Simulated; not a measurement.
# AuBr: the potential curve near its minimum, part 3 of 3

Wanted for AuBr: the potential curve near its minimum.

Gaussian bases. The steps go on from the part before.

### 28 Bond length 2.4749 Å, r2SCAN-D4/def2-QZVPP

The input, input.yaml:

```yaml
crystal:
  periodic: [false, false, false]
  atoms:
    - { symbol: Br, position_ang: [0.0, 0.0, 0.0] }
    - { symbol: Au, position_ang: [0.0, 0.0, 2.4749] }
basis:
  gaussian: { orbitals: def2-QZVPP.json }
hamiltonian:
  xc: r2scan
  dispersion: d4
```

Command:

```bash
$ dft run input.yaml --threads 4 --pin off --max-ram 10240MiB --backend cpu --events-out ev --progress --plain --runs-dir out
```

What it wrote, cut to the lines that bear on the results:

```text
Warning: RAYON_NUM_THREADS=4 ignored (pool sized by the plan → 4); use --threads N
[...]
Functional definition: r2SCAN
[...]
888 factors; their error is unknown
[...]
mean field -73743.01399080 eV, -2710.0057793519 hartree, gradient 1.9e-5 eV, S^2 0.000000; 0 other end points of the search recorded, 0 dependent functions left out
reference -73743.01400278 eV, -2710.0057797920 hartree; 27, 27 occupied and 150, 150 virtual orbitals, 888 factors
Total energy: -73743.02141646 eV, -2710.0060522397 hartree
```

It took 3.5 s on 4 threads of Arm Neoverse N1, shared host; peak memory 0.22 GiB.

### 29 Bond length 2.557 Å, r2SCAN-D4/def2-QZVPP

input.yaml, as its differences from that of step 28:

```diff
@@ -4,3 +4,3 @@
     - { symbol: Br, position_ang: [0.0, 0.0, 0.0] }
-    - { symbol: Au, position_ang: [0.0, 0.0, 2.4749] }
+    - { symbol: Au, position_ang: [0.0, 0.0, 2.557] }
 basis:
```

Command:

```bash
$ dft run input.yaml --threads 4 --pin off --max-ram 10240MiB --backend cpu --events-out ev --progress --plain --runs-dir out
```

What it wrote, cut to the lines that bear on the results:

```text
Warning: RAYON_NUM_THREADS=4 ignored (pool sized by the plan → 4); use --threads N
[...]
[... 1 set-up line as earlier in the session ...]
[...]
888 factors; their error is unknown
[...]
mean field -73742.87425121 eV, -2710.0006440165 hartree, gradient 2.4e-5 eV, S^2 0.000000; 0 other end points of the search recorded, 0 dependent functions left out
reference -73742.87426342 eV, -2710.0006444652 hartree; 27, 27 occupied and 150, 150 virtual orbitals, 888 factors
Total energy: -73742.88166868 eV, -2710.0009166034 hartree
```

Run time: 3.6 s. Hardware: 4 threads of Arm Neoverse N1, shared host; peak memory 0.22 GiB.

### 30 Bond length 2.6743 Å, r2SCAN-D4/def2-QZVPP

input.yaml, as its differences from that of step 29:

```diff
@@ -4,3 +4,3 @@
     - { symbol: Br, position_ang: [0.0, 0.0, 0.0] }
-    - { symbol: Au, position_ang: [0.0, 0.0, 2.557] }
+    - { symbol: Au, position_ang: [0.0, 0.0, 2.6743] }
 basis:
```

Command:

```bash
$ dft run input.yaml --threads 4 --pin off --max-ram 10240MiB --backend cpu --events-out ev --progress --plain --runs-dir out
```

What it wrote, cut to the lines that bear on the results:

```text
Warning: RAYON_NUM_THREADS=4 ignored (pool sized by the plan → 4); use --threads N
[...]
[... 1 set-up line as earlier in the session ...]
[...]
888 factors; their error is unknown
[...]
mean field -73742.62804201 eV, -2709.9915959954 hartree, gradient 2.6e-5 eV, S^2 0.000000; 0 other end points of the search recorded, 0 dependent functions left out
reference -73742.62805460 eV, -2709.9915964580 hartree; 27, 27 occupied and 150, 150 virtual orbitals, 888 factors
Total energy: -73742.63544365 eV, -2709.9918680006 hartree
```

Run time: 3.6 s. Hardware: 4 threads of Arm Neoverse N1, shared host; peak memory 0.22 GiB.

### 31 Bond length 2.0643 Å, B3LYP-D4/def2-QZVPP

The input, input.yaml:

```yaml
crystal:
  periodic: [false, false, false]
  atoms:
    - { symbol: Br, position_ang: [0.0, 0.0, 0.0] }
    - { symbol: Au, position_ang: [0.0, 0.0, 2.0643] }
basis:
  gaussian: { orbitals: def2-QZVPP.json }
hamiltonian:
  xc: { name: B3LYP }
  dispersion: d4
```

Command:

```bash
$ dft run input.yaml --threads 4 --pin off --max-ram 10240MiB --backend cpu --events-out ev --progress --plain --runs-dir out
```

What it wrote, cut to the lines that bear on the results:

```text
Warning: RAYON_NUM_THREADS=4 ignored (pool sized by the plan → 4); use --threads N
[...]
Functional definition: B3LYP
[...]
1027 factors; their error is unknown
[...]
mean field -73743.24009800 eV, -2710.0140886381 hartree, gradient 7.7e-5 eV, S^2 0.000000; 0 other end points of the search recorded, 0 dependent functions left out
reference -73743.24028901 eV, -2710.0140956577 hartree; 27, 27 occupied and 150, 150 virtual orbitals, 1027 factors
Total energy: -73743.31257552 eV, -2710.0167521380 hartree
```

Wall time 2.8 s (4 threads of Arm Neoverse N1, shared host); peak memory 0.39 GiB.

### 32 Bond length 2.1582 Å, B3LYP-D4/def2-QZVPP

input.yaml, as its differences from that of step 31:

```diff
@@ -4,3 +4,3 @@
     - { symbol: Br, position_ang: [0.0, 0.0, 0.0] }
-    - { symbol: Au, position_ang: [0.0, 0.0, 2.0643] }
+    - { symbol: Au, position_ang: [0.0, 0.0, 2.1582] }
 basis:
```

Command:

```bash
$ dft run input.yaml --threads 4 --pin off --max-ram 10240MiB --backend cpu --events-out ev --progress --plain --runs-dir out
```

What it wrote, cut to the lines that bear on the results:

```text
Warning: RAYON_NUM_THREADS=4 ignored (pool sized by the plan → 4); use --threads N
[...]
[... 1 set-up line as earlier in the session ...]
[...]
1027 factors; their error is unknown
[...]
mean field -73743.80501740 eV, -2710.0348490433 hartree, gradient 1.5e-5 eV, S^2 0.000000; 0 other end points of the search recorded, 0 dependent functions left out
reference -73743.80520970 eV, -2710.0348561100 hartree; 27, 27 occupied and 150, 150 virtual orbitals, 1027 factors
Total energy: -73743.87740172 eV, -2710.0375091178 hartree
```

Wall time 2.9 s (4 threads of Arm Neoverse N1, shared host); peak memory 0.39 GiB.

### 33 Bond length 2.2403 Å, B3LYP-D4/def2-QZVPP

input.yaml, as its differences from that of step 32:

```diff
@@ -4,3 +4,3 @@
     - { symbol: Br, position_ang: [0.0, 0.0, 0.0] }
-    - { symbol: Au, position_ang: [0.0, 0.0, 2.1582] }
+    - { symbol: Au, position_ang: [0.0, 0.0, 2.2403] }
 basis:
```

Command:

```bash
$ dft run input.yaml --threads 4 --pin off --max-ram 10240MiB --backend cpu --events-out ev --progress --plain --runs-dir out
```

What it wrote, cut to the lines that bear on the results:

```text
Warning: RAYON_NUM_THREADS=4 ignored (pool sized by the plan → 4); use --threads N
[...]
[... 1 set-up line as earlier in the session ...]
[...]
1027 factors; their error is unknown
[...]
mean field -73744.06702097 eV, -2710.0444774968 hartree, gradient 1.4e-5 eV, S^2 0.000000; 0 other end points of the search recorded, 0 dependent functions left out
reference -73744.06721465 eV, -2710.0444846142 hartree; 27, 27 occupied and 150, 150 virtual orbitals, 1027 factors
Total energy: -73744.13929014 eV, -2710.0471333398 hartree
```

It took 3.1 s on 4 threads of Arm Neoverse N1, shared host; peak memory 0.39 GiB.

### 34 Bond length 2.2989 Å, B3LYP-D4/def2-QZVPP

input.yaml, as its differences from that of step 33:

```diff
@@ -4,3 +4,3 @@
     - { symbol: Br, position_ang: [0.0, 0.0, 0.0] }
-    - { symbol: Au, position_ang: [0.0, 0.0, 2.2403] }
+    - { symbol: Au, position_ang: [0.0, 0.0, 2.2989] }
 basis:
```

Command:

```bash
$ dft run input.yaml --threads 4 --pin off --max-ram 10240MiB --backend cpu --events-out ev --progress --plain --runs-dir out
```

What it wrote, cut to the lines that bear on the results:

```text
Warning: RAYON_NUM_THREADS=4 ignored (pool sized by the plan → 4); use --threads N
[...]
[... 1 set-up line as earlier in the session ...]
[...]
1027 factors; their error is unknown
[...]
mean field -73744.15956672 eV, -2710.0478784902 hartree, gradient 1.4e-5 eV, S^2 0.000000; 0 other end points of the search recorded, 0 dependent functions left out
reference -73744.15976150 eV, -2710.0478856484 hartree; 27, 27 occupied and 150, 150 virtual orbitals, 1027 factors
Total energy: -73744.23173102 eV, -2710.0505304793 hartree
```

Run time: 3.1 s. Hardware: 4 threads of Arm Neoverse N1, shared host; peak memory 0.39 GiB.

### 35 Bond length 2.3458 Å, B3LYP-D4/def2-QZVPP

input.yaml, as its differences from that of step 34:

```diff
@@ -4,3 +4,3 @@
     - { symbol: Br, position_ang: [0.0, 0.0, 0.0] }
-    - { symbol: Au, position_ang: [0.0, 0.0, 2.2989] }
+    - { symbol: Au, position_ang: [0.0, 0.0, 2.3458] }
 basis:
```

Command:

```bash
$ dft run input.yaml --threads 4 --pin off --max-ram 10240MiB --backend cpu --events-out ev --progress --plain --runs-dir out
```

What it wrote, cut to the lines that bear on the results:

```text
Warning: RAYON_NUM_THREADS=4 ignored (pool sized by the plan → 4); use --threads N
[...]
[... 1 set-up line as earlier in the session ...]
[...]
1027 factors; their error is unknown
[...]
mean field -73744.19075278 eV, -2710.0490245569 hartree, gradient 1.4e-5 eV, S^2 0.000000; 0 other end points of the search recorded, 0 dependent functions left out
reference -73744.19094852 eV, -2710.0490317500 hartree; 27, 27 occupied and 150, 150 virtual orbitals, 1027 factors
Total energy: -73744.26281763 eV, -2710.0516728914 hartree
```

Run time: 3 s. Hardware: 4 threads of Arm Neoverse N1, shared host; peak memory 0.39 GiB.

### 36 Bond length 2.4045 Å, B3LYP-D4/def2-QZVPP

input.yaml, as its differences from that of step 35:

```diff
@@ -4,3 +4,3 @@
     - { symbol: Br, position_ang: [0.0, 0.0, 0.0] }
-    - { symbol: Au, position_ang: [0.0, 0.0, 2.3458] }
+    - { symbol: Au, position_ang: [0.0, 0.0, 2.4045] }
 basis:
```

Command:

```bash
$ dft run input.yaml --threads 4 --pin off --max-ram 10240MiB --backend cpu --events-out ev --progress --plain --runs-dir out
```

What it wrote, cut to the lines that bear on the results:

```text
Warning: RAYON_NUM_THREADS=4 ignored (pool sized by the plan → 4); use --threads N
[...]
[... 1 set-up line as earlier in the session ...]
[...]
1027 factors; their error is unknown
[...]
mean field -73744.18777097 eV, -2710.0489149773 hartree, gradient 1.3e-5 eV, S^2 0.000000; 0 other end points of the search recorded, 0 dependent functions left out
reference -73744.18796796 eV, -2710.0489222167 hartree; 27, 27 occupied and 150, 150 virtual orbitals, 1027 factors
Total energy: -73744.25968959 eV, -2710.0515579379 hartree
```

It took 3 s on 4 threads of Arm Neoverse N1, shared host; peak memory 0.39 GiB.

### 37 Bond length 2.4749 Å, B3LYP-D4/def2-QZVPP

input.yaml, as its differences from that of step 36:

```diff
@@ -4,3 +4,3 @@
     - { symbol: Br, position_ang: [0.0, 0.0, 0.0] }
-    - { symbol: Au, position_ang: [0.0, 0.0, 2.4045] }
+    - { symbol: Au, position_ang: [0.0, 0.0, 2.4749] }
 basis:
```

Command:

```bash
$ dft run input.yaml --threads 4 --pin off --max-ram 10240MiB --backend cpu --events-out ev --progress --plain --runs-dir out
```

What it wrote, cut to the lines that bear on the results:

```text
Warning: RAYON_NUM_THREADS=4 ignored (pool sized by the plan → 4); use --threads N
[...]
[... 1 set-up line as earlier in the session ...]
[...]
1027 factors; their error is unknown
[...]
mean field -73744.13712899 eV, -2710.0470539191 hartree, gradient 1.2e-5 eV, S^2 0.000000; 0 other end points of the search recorded, 0 dependent functions left out
reference -73744.13732758 eV, -2710.0470612172 hartree; 27, 27 occupied and 150, 150 virtual orbitals, 1027 factors
Total energy: -73744.20883630 eV, -2710.0496891139 hartree
```

It took 3 s on 4 threads of Arm Neoverse N1, shared host; peak memory 0.38 GiB.

### 38 Bond length 2.557 Å, B3LYP-D4/def2-QZVPP

input.yaml, as its differences from that of step 37:

```diff
@@ -4,3 +4,3 @@
     - { symbol: Br, position_ang: [0.0, 0.0, 0.0] }
-    - { symbol: Au, position_ang: [0.0, 0.0, 2.4749] }
+    - { symbol: Au, position_ang: [0.0, 0.0, 2.557] }
 basis:
```

Command:

```bash
$ dft run input.yaml --threads 4 --pin off --max-ram 10240MiB --backend cpu --events-out ev --progress --plain --runs-dir out
```

What it wrote, cut to the lines that bear on the results:

```text
Warning: RAYON_NUM_THREADS=4 ignored (pool sized by the plan → 4); use --threads N
[...]
[... 1 set-up line as earlier in the session ...]
[...]
1027 factors; their error is unknown
[...]
mean field -73744.03210501 eV, -2710.0431943590 hartree, gradient 1.1e-5 eV, S^2 0.000000; 0 other end points of the search recorded, 0 dependent functions left out
reference -73744.03230555 eV, -2710.0432017285 hartree; 27, 27 occupied and 150, 150 virtual orbitals, 1027 factors
Total energy: -73744.10350907 eV, -2710.0458184096 hartree
```

Wall time 3 s (4 threads of Arm Neoverse N1, shared host); peak memory 0.38 GiB.

### 39 Bond length 2.6743 Å, B3LYP-D4/def2-QZVPP

input.yaml, as its differences from that of step 38:

```diff
@@ -4,3 +4,3 @@
     - { symbol: Br, position_ang: [0.0, 0.0, 0.0] }
-    - { symbol: Au, position_ang: [0.0, 0.0, 2.557] }
+    - { symbol: Au, position_ang: [0.0, 0.0, 2.6743] }
 basis:
```

Command:

```bash
$ dft run input.yaml --threads 4 --pin off --max-ram 10240MiB --backend cpu --events-out ev --progress --plain --runs-dir out
```

What it wrote, cut to the lines that bear on the results:

```text
Warning: RAYON_NUM_THREADS=4 ignored (pool sized by the plan → 4); use --threads N
[...]
[... 1 set-up line as earlier in the session ...]
[...]
1027 factors; their error is unknown
[...]
mean field -73743.82832702 eV, -2710.0357056558 hartree, gradient 1.6e-5 eV, S^2 0.000000; 0 other end points of the search recorded, 0 dependent functions left out
reference -73743.82853036 eV, -2710.0357131285 hartree; 27, 27 occupied and 150, 150 virtual orbitals, 1027 factors
Total energy: -73743.89917309 eV, -2710.0383092009 hartree
```

Run time: 3 s. Hardware: 4 threads of Arm Neoverse N1, shared host; peak memory 0.38 GiB.

### 40 Geometries side by side

```
             level  Br1–Au2 (Å)  rotational constants (MHz)  dipole (D)  CPU time
PBE0-D4/def2-TZVPP       2.3458                        1630        3.55      23 s
```

Constants are for the commonest isotopes at the equilibrium geometry; times are CPU times of the relaxations.

### 41 All points

Energy above each level's lowest point, in eV:

```
bond length (Å)  PBE0-D4/def2-QZVPP  PBE-D4/def2-QZVPP  r2SCAN-D4/def2-QZVPP  B3LYP-D4/def2-QZVPP
         2.0643              0.8172             0.8377                0.7719               0.9502
         2.1582              0.3014             0.3163                0.2726               0.3854
         2.2403              0.0785             0.0875                0.0632               0.1235
         2.2989              0.0117             0.0160                0.0052               0.0311
         2.3458              0.0000             0.0000                0.0000               0.0000
         2.4045              0.0259             0.0200                0.0333               0.0031
         2.4749              0.1021             0.0882                0.1172               0.0540
          2.557              0.2346             0.2099                0.2569               0.1593
         2.6743              0.4734             0.4313                0.5032               0.3636
```

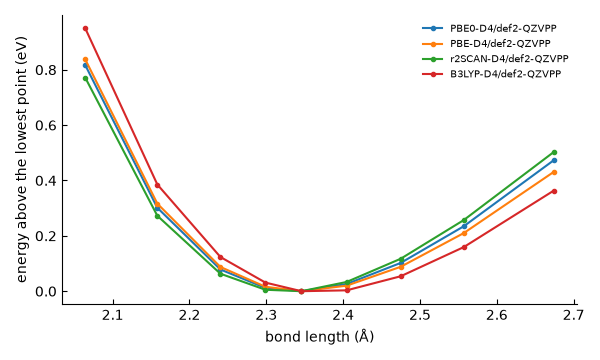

The curves; lines join the points.

From a polynomial through each level's points:

```
               level  re (Å)  ωe (cm⁻¹)  CPU time of the points
  PBE0-D4/def2-QZVPP  2.3395        256                    88 s
   PBE-D4/def2-QZVPP  2.3466        250                    64 s
r2SCAN-D4/def2-QZVPP  2.3297        260                 1.9 min
 B3LYP-D4/def2-QZVPP  2.3701        243                    96 s
```

### 42 Summary of results

The summary covers parts 1 to 3.

| quantity | value |
| --- | --- |
| Br1–Au2 at PBE0-D4/def2-TZVPP | 2.346 Å |
| re, B3LYP-D4/def2-QZVPP | 2.3701 Å |
| ωe, B3LYP-D4/def2-QZVPP | 243 cm⁻¹ |

The minimum moves by 0.040 Å and the harmonic frequency by 17 cm⁻¹ across the levels. Heavy atoms carry effective core potentials in def2 sets, and spin-orbit coupling is left out.
